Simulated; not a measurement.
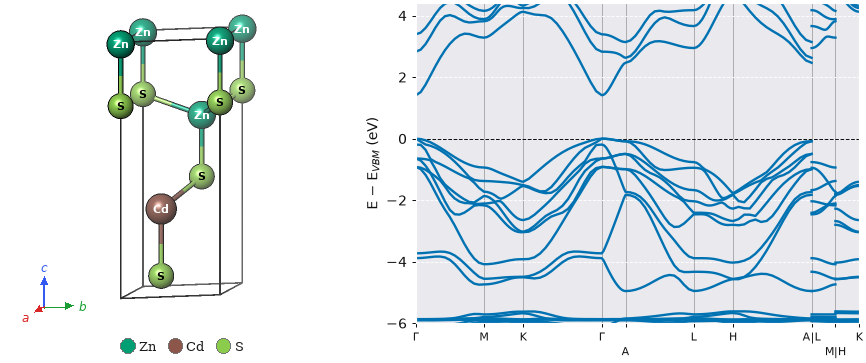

Band structure, beside the structure. Energies are counted from the top of the valence band.

Calculation on Zn₂CdS₃, space group P3m1, 6 atoms in the cell.

Method: DFT PBE, scalar-relativistic, plane waves, PAW, no spin polarisation, 12×12×4 k mesh, 420 eV cutoff, Gaussian smearing of 0.02 eV.

What does the band structure say about the gap?

Answer. The material is gapped. The gap along this path is 1.41 eV and direct: both edges lie at Γ.

What are the direct gaps at L, A and Γ?

Answer. The direct gaps are 3.71 eV at L, 2.55 eV at A and 1.41 eV at Γ.

How many bands meet at the valence-band top?

Answer. Two bands meet at the valence-band top at Γ: it is doubly degenerate (spin aside). The next level lies only 0.19 eV lower.

The structure is an invented one, so it need not be a known or stable phase.

The PBE single point behind this (6 atoms in its input) took 4.3 min of wall time on one thread of Arm Neoverse V2, with a peak memory of 0.89 GiB. The host was shared, so the time is rough. The program was a development build.
